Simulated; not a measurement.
## Run report: CH₅FO₂Zn, molecular dynamics (part 1 of 3)

CH₅FO₂Zn, computed with RKS B3LYP-D4/def2-SVP.

It belongs to a series of runs on one base structure; here: dynamics from the highest image of the converged band. Figures and captions count atoms from 1; the log counts them from 0 in places.

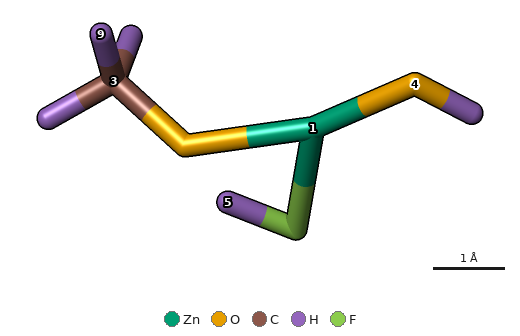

Fig. 1: The structure as given in the input (stick view, seen at a tilt; atoms are numbered from 1 in the order of the input). Sticks mark near contacts. Bond lengths as drawn: C–H 1.10 to 1.11 Å, C–O 1.41 Å, F–H 1.08 Å, F–Zn 2.11 Å, H–O 0.97 Å and O–Zn 1.78 to 1.89 Å.

**The input**
```yaml
crystal:
  periodic: [false, false, false]
  atoms:
    - { symbol: Zn, position_ang: [-1.079096, 0.020628, 0.706727] }
    - { symbol: O, position_ang: [0.736362, 0.102843, 0.187676] }
    - { symbol: C, position_ang: [1.429429, -0.559237, -0.840873] }
    - { symbol: O, position_ang: [-2.632607, -0.690714, 1.221439] }
    - { symbol: H, position_ang: [0.37314, 1.368795, 0.210787] }
    - { symbol: F, position_ang: [-0.447586, 2.016544, 0.462762] }
    - { symbol: H, position_ang: [2.482206, -0.225744, -0.859511] }
    - { symbol: H, position_ang: [0.997328, -0.368775, -1.843363] }
    - { symbol: H, position_ang: [1.430911, -1.651233, -0.674717] }
    - { symbol: H, position_ang: [-3.290087, -0.012905, 1.429074] }
basis:
  gaussian: { orbitals: def2-SVP }
hamiltonian:
  xc: b3lyp
  dispersion: d4
md:
  timestep: 0.5
  n_steps: 200
  ensemble: nve
  temperature: 300.0
  initial_velocities: maxwell_boltzmann
  seed: 2857
```

Hardware: 2 threads of Arm Neoverse V1, 24 GiB of memory available, shared host.

Launched with:
```bash
dft run input.yaml --threads 2 --pin off --max-ram 3072MiB --backend cpu --events-out ev --progress --plain --runs-dir out
```

**The program's output**
```
Engine: dft, aarch64-unknown-linux-gnu
Functional definition: B3LYP
  parameter a0 = 0.2
  parameter ax = 0.72
  parameter ac = 0.81
  exchange = (1 - a0 - ax)*slater_x + ax*b88_x + a0*exact_x
  correlation = (1 - ac)*vwn_rpa_c + ac*lyp_c
1180 factors; integrals over basis functions are off by at most 3.5e-4 eV
mean field evaluation 1: about -56326.2460 eV, gradient 8.2e1 eV
mean field evaluation 2: about -56284.7526 eV, gradient 1.6e2 eV
mean field evaluation 4: about -56338.0491 eV, gradient 1.1e1 eV
mean field evaluation 8: about -56338.3073 eV, gradient 3.8e-1 eV
mean field evaluation 16: about -56338.3076 eV, gradient 1.0e-5 eV
mean field -56338.30762022 eV, -2070.3946175667 hartree, gradient 1.1e-5 eV, S^2 0.000000; 0 other end points of the search recorded, 0 dependent functions left out
the calculation of the forces begins
reference -56338.30787833 eV, -2070.3946270521 hartree; 33, 33 occupied and 79, 79 virtual orbitals, 1180 factors
md step     0: t =     0.00 fs  T =   300.0 K  F+E_penalty+E_count = -56338.54200997 eV  E_kin = 0.310224 eV  conserved = -56338.23178597 eV  (28 SCF iters)
these checks for a lower state are left out or cut short: starts, cluster_reference, orbital_swaps, neighbouring_geometries, increment
1180 factors; integrals over basis functions are off by at most 3.5e-4 eV
mean field -56338.30077279 eV, -2070.3943659281 hartree, gradient 1.9e-5 eV, S^2 0.000000; 0 other end points of the search recorded, 0 dependent functions left out
the calculation of the forces begins
reference -56338.30103059 eV, -2070.3943754022 hartree; 33, 33 occupied and 79, 79 virtual orbitals, 1180 factors
md step     1: t =     0.50 fs  T =   293.6 K  F+E_penalty+E_count = -56338.53527769 eV  E_kin = 0.303626 eV  conserved = -56338.23165139 eV  (32 SCF iters, 3 dispersion substeps)
[... from here on the SCF iterations and repeated set-up lines of each step are left out, up to the last step ...]
md step     2: t =     1.00 fs  T =   276.8 K  F+E_penalty+E_count = -56338.51755531 eV  E_kin = 0.286199 eV  conserved = -56338.23135645 eV  (32 SCF iters, 3 dispersion substeps)
md step     3: t =     1.50 fs  T =   253.8 K  F+E_penalty+E_count = -56338.49340838 eV  E_kin = 0.262415 eV  conserved = -56338.23099369 eV  (32 SCF iters, 3 dispersion substeps)
md step     4: t =     2.00 fs  T =   230.0 K  F+E_penalty+E_count = -56338.46852185 eV  E_kin = 0.237860 eV  conserved = -56338.23066170 eV  (32 SCF iters, 3 dispersion substeps)
md step     5: t =     2.50 fs  T =   210.5 K  F+E_penalty+E_count = -56338.44812913 eV  E_kin = 0.217686 eV  conserved = -56338.23044330 eV  (32 SCF iters, 3 dispersion substeps)
md step     6: t =     3.00 fs  T =   198.5 K  F+E_penalty+E_count = -56338.43569032 eV  E_kin = 0.205304 eV  conserved = -56338.23038641 eV  (32 SCF iters, 3 dispersion substeps)
md step     7: t =     3.50 fs  T =   195.0 K  F+E_penalty+E_count = -56338.43212473 eV  E_kin = 0.201631 eV  conserved = -56338.23049347 eV  (25 SCF iters, 3 dispersion substeps)
md step     8: t =     4.00 fs  T =   198.3 K  F+E_penalty+E_count = -56338.43575951 eV  E_kin = 0.205034 eV  conserved = -56338.23072592 eV  (25 SCF iters, 3 dispersion substeps)
md step     9: t =     4.50 fs  T =   204.9 K  F+E_penalty+E_count = -56338.44293799 eV  E_kin = 0.211920 eV  conserved = -56338.23101845 eV  (32 SCF iters, 3 dispersion substeps)
md step    10: t =     5.00 fs  T =   210.6 K  F+E_penalty+E_count = -56338.44906756 eV  E_kin = 0.217773 eV  conserved = -56338.23129468 eV  (32 SCF iters, 3 dispersion substeps)
md step    11: t =     5.50 fs  T =   211.2 K  F+E_penalty+E_count = -56338.44985051 eV  E_kin = 0.218371 eV  conserved = -56338.23147955 eV  (32 SCF iters, 3 dispersion substeps)
md step    12: t =     6.00 fs  T =   204.0 K  F+E_penalty+E_count = -56338.44249017 eV  E_kin = 0.210981 eV  conserved = -56338.23150962 eV  (32 SCF iters, 3 dispersion substeps)
md step    13: t =     6.50 fs  T =   188.9 K  F+E_penalty+E_count = -56338.42667897 eV  E_kin = 0.195328 eV  conserved = -56338.23135114 eV  (32 SCF iters, 3 dispersion substeps)
md step    14: t =     7.00 fs  T =   168.3 K  F+E_penalty+E_count = -56338.40507011 eV  E_kin = 0.174043 eV  conserved = -56338.23102713 eV  (32 SCF iters, 3 dispersion substeps)
md step    15: t =     7.50 fs  T =   147.2 K  F+E_penalty+E_count = -56338.38282923 eV  E_kin = 0.152190 eV  conserved = -56338.23063926 eV  (31 SCF iters, 3 dispersion substeps)
md step    16: t =     8.00 fs  T =   131.2 K  F+E_penalty+E_count = -56338.36601640 eV  E_kin = 0.135673 eV  conserved = -56338.23034341 eV  (32 SCF iters, 3 dispersion substeps)
md step    17: t =     8.50 fs  T =   124.7 K  F+E_penalty+E_count = -56338.35918523 eV  E_kin = 0.128908 eV  conserved = -56338.23027726 eV  (32 SCF iters, 3 dispersion substeps)
md step    18: t =     9.00 fs  T =   128.5 K  F+E_penalty+E_count = -56338.36331308 eV  E_kin = 0.132838 eV  conserved = -56338.23047490 eV  (28 SCF iters, 3 dispersion substeps)
md step    19: t =     9.50 fs  T =   139.7 K  F+E_penalty+E_count = -56338.37529821 eV  E_kin = 0.144456 eV  conserved = -56338.23084198 eV  (32 SCF iters, 3 dispersion substeps)
md step    20: t =    10.00 fs  T =   152.9 K  F+E_penalty+E_count = -56338.38937521 eV  E_kin = 0.158159 eV  conserved = -56338.23121644 eV  (32 SCF iters, 3 dispersion substeps)
md step    21: t =    10.50 fs  T =   162.6 K  F+E_penalty+E_count = -56338.39959076 eV  E_kin = 0.168135 eV  conserved = -56338.23145564 eV  (32 SCF iters, 3 dispersion substeps)
md step    22: t =    11.00 fs  T =   164.9 K  F+E_penalty+E_count = -56338.40202404 eV  E_kin = 0.170531 eV  conserved = -56338.23149301 eV  (32 SCF iters, 3 dispersion substeps)
md step    23: t =    11.50 fs  T =   159.1 K  F+E_penalty+E_count = -56338.39588869 eV  E_kin = 0.164550 eV  conserved = -56338.23133892 eV  (31 SCF iters, 3 dispersion substeps)
md step    24: t =    12.00 fs  T =   147.3 K  F+E_penalty+E_count = -56338.38342744 eV  E_kin = 0.152369 eV  conserved = -56338.23105803 eV  (32 SCF iters, 3 dispersion substeps)
md step    25: t =    12.50 fs  T =   133.6 K  F+E_penalty+E_count = -56338.36893800 eV  E_kin = 0.138199 eV  conserved = -56338.23073950 eV  (32 SCF iters, 3 dispersion substeps)
md step    26: t =    13.00 fs  T =   122.7 K  F+E_penalty+E_count = -56338.35736396 eV  E_kin = 0.126888 eV  conserved = -56338.23047581 eV  (32 SCF iters, 3 dispersion substeps)
md step    27: t =    13.50 fs  T =   118.4 K  F+E_penalty+E_count = -56338.35282437 eV  E_kin = 0.122484 eV  conserved = -56338.23034077 eV  (25 SCF iters, 3 dispersion substeps)
md step    28: t =    14.00 fs  T =   122.9 K  F+E_penalty+E_count = -56338.35743999 eV  E_kin = 0.127070 eV  conserved = -56338.23037030 eV  (25 SCF iters, 3 dispersion substeps)
md step    29: t =    14.50 fs  T =   135.6 K  F+E_penalty+E_count = -56338.37075896 eV  E_kin = 0.140205 eV  conserved = -56338.23055404 eV  (32 SCF iters, 3 dispersion substeps)
md step    30: t =    15.00 fs  T =   153.8 K  F+E_penalty+E_count = -56338.38991725 eV  E_kin = 0.159078 eV  conserved = -56338.23083974 eV  (32 SCF iters, 3 dispersion substeps)
md step    31: t =    15.50 fs  T =   173.4 K  F+E_penalty+E_count = -56338.41044430 eV  E_kin = 0.179290 eV  conserved = -56338.23115428 eV  (32 SCF iters, 3 dispersion substeps)
md step    32: t =    16.00 fs  T =   189.6 K  F+E_penalty+E_count = -56338.42743620 eV  E_kin = 0.196017 eV  conserved = -56338.23141902 eV  (32 SCF iters, 3 dispersion substeps)
md step    33: t =    16.50 fs  T =   198.5 K  F+E_penalty+E_count = -56338.43682522 eV  E_kin = 0.205262 eV  conserved = -56338.23156276 eV  (32 SCF iters, 3 dispersion substeps)
md step    34: t =    17.00 fs  T =   198.2 K  F+E_penalty+E_count = -56338.43653078 eV  E_kin = 0.205002 eV  conserved = -56338.23152905 eV  (32 SCF iters, 3 dispersion substeps)
md step    35: t =    17.50 fs  T =   189.5 K  F+E_penalty+E_count = -56338.42730843 eV  E_kin = 0.196008 eV  conserved = -56338.23130009 eV  (32 SCF iters, 3 dispersion substeps)
md step    36: t =    18.00 fs  T =   176.0 K  F+E_penalty+E_count = -56338.41296697 eV  E_kin = 0.182045 eV  conserved = -56338.23092216 eV  (29 SCF iters, 3 dispersion substeps)
md step    37: t =    18.50 fs  T =   163.5 K  F+E_penalty+E_count = -56338.39955992 eV  E_kin = 0.169040 eV  conserved = -56338.23052030 eV  (32 SCF iters, 3 dispersion substeps)
md step    38: t =    19.00 fs  T =   157.8 K  F+E_penalty+E_count = -56338.39340067 eV  E_kin = 0.163137 eV  conserved = -56338.23026346 eV  (32 SCF iters, 3 dispersion substeps)
md step    39: t =    19.50 fs  T =   162.7 K  F+E_penalty+E_count = -56338.39848026 eV  E_kin = 0.168203 eV  conserved = -56338.23027741 eV  (25 SCF iters, 3 dispersion substeps)
md step    40: t =    20.00 fs  T =   178.0 K  F+E_penalty+E_count = -56338.41458142 eV  E_kin = 0.184018 eV  conserved = -56338.23056387 eV  (32 SCF iters, 3 dispersion substeps)
md step    41: t =    20.50 fs  T =   199.5 K  F+E_penalty+E_count = -56338.43726271 eV  E_kin = 0.206267 eV  conserved = -56338.23099597 eV  (32 SCF iters, 3 dispersion substeps)
md step    42: t =    21.00 fs  T =   220.9 K  F+E_penalty+E_count = -56338.45977677 eV  E_kin = 0.228382 eV  conserved = -56338.23139466 eV  (31 SCF iters, 3 dispersion substeps)
md step    43: t =    21.50 fs  T =   236.1 K  F+E_penalty+E_count = -56338.47580790 eV  E_kin = 0.244187 eV  conserved = -56338.23162137 eV  (31 SCF iters, 3 dispersion substeps)
md step    44: t =    22.00 fs  T =   241.8 K  F+E_penalty+E_count = -56338.48165542 eV  E_kin = 0.250033 eV  conserved = -56338.23162217 eV  (32 SCF iters, 3 dispersion substeps)
md step    45: t =    22.50 fs  T =   237.6 K  F+E_penalty+E_count = -56338.47713417 eV  E_kin = 0.245710 eV  conserved = -56338.23142428 eV  (32 SCF iters, 3 dispersion substeps)
md step    46: t =    23.00 fs  T =   226.4 K  F+E_penalty+E_count = -56338.46520964 eV  E_kin = 0.234102 eV  conserved = -56338.23110740 eV  (32 SCF iters, 3 dispersion substeps)
md step    47: t =    23.50 fs  T =   212.7 K  F+E_penalty+E_count = -56338.45077073 eV  E_kin = 0.219996 eV  conserved = -56338.23077475 eV  (32 SCF iters, 3 dispersion substeps)
md step    48: t =    24.00 fs  T =   201.6 K  F+E_penalty+E_count = -56338.43899862 eV  E_kin = 0.208472 eV  conserved = -56338.23052692 eV  (32 SCF iters, 3 dispersion substeps)
md step    49: t =    24.50 fs  T =   196.6 K  F+E_penalty+E_count = -56338.43377438 eV  E_kin = 0.203339 eV  conserved = -56338.23043504 eV  (32 SCF iters, 3 dispersion substeps)
md step    50: t =    25.00 fs  T =   199.2 K  F+E_penalty+E_count = -56338.43655301 eV  E_kin = 0.206033 eV  conserved = -56338.23052020 eV  (32 SCF iters, 3 dispersion substeps)
md step    51: t =    25.50 fs  T =   208.2 K  F+E_penalty+E_count = -56338.44601741 eV  E_kin = 0.215267 eV  conserved = -56338.23075057 eV  (32 SCF iters, 3 dispersion substeps)
md step    52: t =    26.00 fs  T =   220.0 K  F+E_penalty+E_count = -56338.45856927 eV  E_kin = 0.227514 eV  conserved = -56338.23105537 eV  (32 SCF iters, 3 dispersion substeps)
md step    53: t =    26.50 fs  T =   230.2 K  F+E_penalty+E_count = -56338.46944220 eV  E_kin = 0.238094 eV  conserved = -56338.23134814 eV  (32 SCF iters, 3 dispersion substeps)
md step    54: t =    27.00 fs  T =   234.5 K  F+E_penalty+E_count = -56338.47408298 eV  E_kin = 0.242537 eV  conserved = -56338.23154587 eV  (32 SCF iters, 3 dispersion substeps)
md step    55: t =    27.50 fs  T =   230.1 K  F+E_penalty+E_count = -56338.46948500 eV  E_kin = 0.237903 eV  conserved = -56338.23158217 eV  (29 SCF iters, 3 dispersion substeps)
md step    56: t =    28.00 fs  T =   216.4 K  F+E_penalty+E_count = -56338.45523733 eV  E_kin = 0.223815 eV  conserved = -56338.23142213 eV  (32 SCF iters, 3 dispersion substeps)
md step    57: t =    28.50 fs  T =   196.3 K  F+E_penalty+E_count = -56338.43402847 eV  E_kin = 0.202942 eV  conserved = -56338.23108649 eV  (32 SCF iters, 3 dispersion substeps)
md step    58: t =    29.00 fs  T =   174.6 K  F+E_penalty+E_count = -56338.41124469 eV  E_kin = 0.180573 eV  conserved = -56338.23067201 eV  (32 SCF iters, 3 dispersion substeps)
md step    59: t =    29.50 fs  T =   157.7 K  F+E_penalty+E_count = -56338.39340100 eV  E_kin = 0.163063 eV  conserved = -56338.23033823 eV  (32 SCF iters, 3 dispersion substeps)
md step    60: t =    30.00 fs  T =   150.3 K  F+E_penalty+E_count = -56338.38567937 eV  E_kin = 0.155443 eV  conserved = -56338.23023681 eV  (32 SCF iters, 3 dispersion substeps)
md step    61: t =    30.50 fs  T =   154.0 K  F+E_penalty+E_count = -56338.38963678 eV  E_kin = 0.159215 eV  conserved = -56338.23042216 eV  (32 SCF iters, 3 dispersion substeps)
md step    62: t =    31.00 fs  T =   165.9 K  F+E_penalty+E_count = -56338.40240020 eV  E_kin = 0.171588 eV  conserved = -56338.23081224 eV  (32 SCF iters, 3 dispersion substeps)
md step    63: t =    31.50 fs  T =   180.5 K  F+E_penalty+E_count = -56338.41790132 eV  E_kin = 0.186662 eV  conserved = -56338.23123955 eV  (32 SCF iters, 3 dispersion substeps)
md step    64: t =    32.00 fs  T =   191.4 K  F+E_penalty+E_count = -56338.42942517 eV  E_kin = 0.197881 eV  conserved = -56338.23154397 eV  (32 SCF iters, 3 dispersion substeps)
md step    65: t =    32.50 fs  T =   193.9 K  F+E_penalty+E_count = -56338.43209967 eV  E_kin = 0.200461 eV  conserved = -56338.23163818 eV  (32 SCF iters, 3 dispersion substeps)
md step    66: t =    33.00 fs  T =   186.4 K  F+E_penalty+E_count = -56338.42431792 eV  E_kin = 0.192800 eV  conserved = -56338.23151763 eV  (32 SCF iters, 3 dispersion substeps)
md step    67: t =    33.50 fs  T =   170.8 K  F+E_penalty+E_count = -56338.40787940 eV  E_kin = 0.176642 eV  conserved = -56338.23123753 eV  (32 SCF iters, 3 dispersion substeps)
md step    68: t =    34.00 fs  T =   151.1 K  F+E_penalty+E_count = -56338.38715792 eV  E_kin = 0.156273 eV  conserved = -56338.23088512 eV  (33 SCF iters, 3 dispersion substeps)
md step    69: t =    34.50 fs  T =   132.6 K  F+E_penalty+E_count = -56338.36772331 eV  E_kin = 0.137166 eV  conserved = -56338.23055682 eV  (32 SCF iters, 3 dispersion substeps)
md step    70: t =    35.00 fs  T =   120.4 K  F+E_penalty+E_count = -56338.35479932 eV  E_kin = 0.124462 eV  conserved = -56338.23033684 eV  (32 SCF iters, 3 dispersion substeps)
md step    71: t =    35.50 fs  T =   117.6 K  F+E_penalty+E_count = -56338.35191444 eV  E_kin = 0.121637 eV  conserved = -56338.23027753 eV  (32 SCF iters, 3 dispersion substeps)
md step    72: t =    36.00 fs  T =   125.4 K  F+E_penalty+E_count = -56338.36006082 eV  E_kin = 0.129674 eV  conserved = -56338.23038687 eV  (34 SCF iters, 3 dispersion substeps)
md step    73: t =    36.50 fs  T =   142.1 K  F+E_penalty+E_count = -56338.37754729 eV  E_kin = 0.146914 eV  conserved = -56338.23063342 eV  (25 SCF iters, 3 dispersion substeps)
md step    74: t =    37.00 fs  T =   164.0 K  F+E_penalty+E_count = -56338.40051043 eV  E_kin = 0.169556 eV  conserved = -56338.23095484 eV  (29 SCF iters, 3 dispersion substeps)
md step    75: t =    37.50 fs  T =   186.3 K  F+E_penalty+E_count = -56338.42391661 eV  E_kin = 0.192644 eV  conserved = -56338.23127255 eV  (32 SCF iters, 3 dispersion substeps)
md step    76: t =    38.00 fs  T =   204.4 K  F+E_penalty+E_count = -56338.44283774 eV  E_kin = 0.211336 eV  conserved = -56338.23150176 eV  (32 SCF iters, 3 dispersion substeps)
md step    77: t =    38.50 fs  T =   214.9 K  F+E_penalty+E_count = -56338.45380923 eV  E_kin = 0.222243 eV  conserved = -56338.23156611 eV  (32 SCF iters, 3 dispersion substeps)
md step    78: t =    39.00 fs  T =   217.2 K  F+E_penalty+E_count = -56338.45600639 eV  E_kin = 0.224581 eV  conserved = -56338.23142531 eV  (32 SCF iters, 3 dispersion substeps)
md step    79: t =    39.50 fs  T =   213.4 K  F+E_penalty+E_count = -56338.45180561 eV  E_kin = 0.220696 eV  conserved = -56338.23110977 eV  (32 SCF iters, 3 dispersion substeps)
md step    80: t =    40.00 fs  T =   208.4 K  F+E_penalty+E_count = -56338.44622849 eV  E_kin = 0.215492 eV  conserved = -56338.23073694 eV  (32 SCF iters, 3 dispersion substeps)
md step    81: t =    40.50 fs  T =   207.5 K  F+E_penalty+E_count = -56338.44509112 eV  E_kin = 0.214618 eV  conserved = -56338.23047303 eV  (32 SCF iters, 3 dispersion substeps)
md step    82: t =    41.00 fs  T =   214.7 K  F+E_penalty+E_count = -56338.45246627 eV  E_kin = 0.222020 eV  conserved = -56338.23044592 eV  (32 SCF iters, 3 dispersion substeps)
md step    83: t =    41.50 fs  T =   230.3 K  F+E_penalty+E_count = -56338.46876369 eV  E_kin = 0.238098 eV  conserved = -56338.23066531 eV  (32 SCF iters, 3 dispersion substeps)
md step    84: t =    42.00 fs  T =   251.0 K  F+E_penalty+E_count = -56338.49058461 eV  E_kin = 0.259565 eV  conserved = -56338.23101923 eV  (33 SCF iters, 3 dispersion substeps)
md step    85: t =    42.50 fs  T =   271.8 K  F+E_penalty+E_count = -56338.51240153 eV  E_kin = 0.281053 eV  conserved = -56338.23134827 eV  (32 SCF iters, 3 dispersion substeps)
md step    86: t =    43.00 fs  T =   287.7 K  F+E_penalty+E_count = -56338.52899049 eV  E_kin = 0.297459 eV  conserved = -56338.23153152 eV  (32 SCF iters, 3 dispersion substeps)
md step    87: t =    43.50 fs  T =   295.7 K  F+E_penalty+E_count = -56338.53733498 eV  E_kin = 0.305808 eV  conserved = -56338.23152720 eV  (32 SCF iters, 3 dispersion substeps)
md step    88: t =    44.00 fs  T =   295.9 K  F+E_penalty+E_count = -56338.53734529 eV  E_kin = 0.305981 eV  conserved = -56338.23136470 eV  (32 SCF iters, 3 dispersion substeps)
md step    89: t =    44.50 fs  T =   290.4 K  F+E_penalty+E_count = -56338.53145788 eV  E_kin = 0.300341 eV  conserved = -56338.23111641 eV  (32 SCF iters, 3 dispersion substeps)
md step    90: t =    45.00 fs  T =   283.0 K  F+E_penalty+E_count = -56338.52352693 eV  E_kin = 0.292658 eV  conserved = -56338.23086923 eV  (32 SCF iters, 3 dispersion substeps)
md step    91: t =    45.50 fs  T =   277.3 K  F+E_penalty+E_count = -56338.51746484 eV  E_kin = 0.286768 eV  conserved = -56338.23069722 eV  (32 SCF iters, 3 dispersion substeps)
md step    92: t =    46.00 fs  T =   276.0 K  F+E_penalty+E_count = -56338.51605676 eV  E_kin = 0.285414 eV  conserved = -56338.23064268 eV  (32 SCF iters, 3 dispersion substeps)
md step    93: t =    46.50 fs  T =   280.0 K  F+E_penalty+E_count = -56338.52028254 eV  E_kin = 0.289579 eV  conserved = -56338.23070372 eV  (29 SCF iters, 3 dispersion substeps)
md step    94: t =    47.00 fs  T =   288.6 K  F+E_penalty+E_count = -56338.52930458 eV  E_kin = 0.298458 eV  conserved = -56338.23084624 eV  (32 SCF iters, 3 dispersion substeps)
md step    95: t =    47.50 fs  T =   299.7 K  F+E_penalty+E_count = -56338.54096567 eV  E_kin = 0.309938 eV  conserved = -56338.23102800 eV  (33 SCF iters, 3 dispersion substeps)
md step    96: t =    48.00 fs  T =   310.6 K  F+E_penalty+E_count = -56338.55244430 eV  E_kin = 0.321227 eV  conserved = -56338.23121701 eV  (32 SCF iters, 3 dispersion substeps)
md step    97: t =    48.50 fs  T =   318.6 K  F+E_penalty+E_count = -56338.56080625 eV  E_kin = 0.329422 eV  conserved = -56338.23138448 eV  (32 SCF iters, 3 dispersion substeps)
md step    98: t =    49.00 fs  T =   321.1 K  F+E_penalty+E_count = -56338.56353011 eV  E_kin = 0.332046 eV  conserved = -56338.23148379 eV  (32 SCF iters, 3 dispersion substeps)
md step    99: t =    49.50 fs  T =   317.0 K  F+E_penalty+E_count = -56338.55926301 eV  E_kin = 0.327812 eV  conserved = -56338.23145113 eV  (32 SCF iters, 3 dispersion substeps)
md step   100: t =    50.00 fs  T =   307.0 K  F+E_penalty+E_count = -56338.54874921 eV  E_kin = 0.317499 eV  conserved = -56338.23124982 eV  (32 SCF iters, 3 dispersion substeps)
md step   101: t =    50.50 fs  T =   294.3 K  F+E_penalty+E_count = -56338.53527695 eV  E_kin = 0.304347 eV  conserved = -56338.23092956 eV  (32 SCF iters, 3 dispersion substeps)
```

Run time: the B3LYP-D4/def2-SVP dynamics run behind this (10 atoms in its input) took 11 min on 2 threads of Arm Neoverse V1. The machine was shared, and the program was a development build.
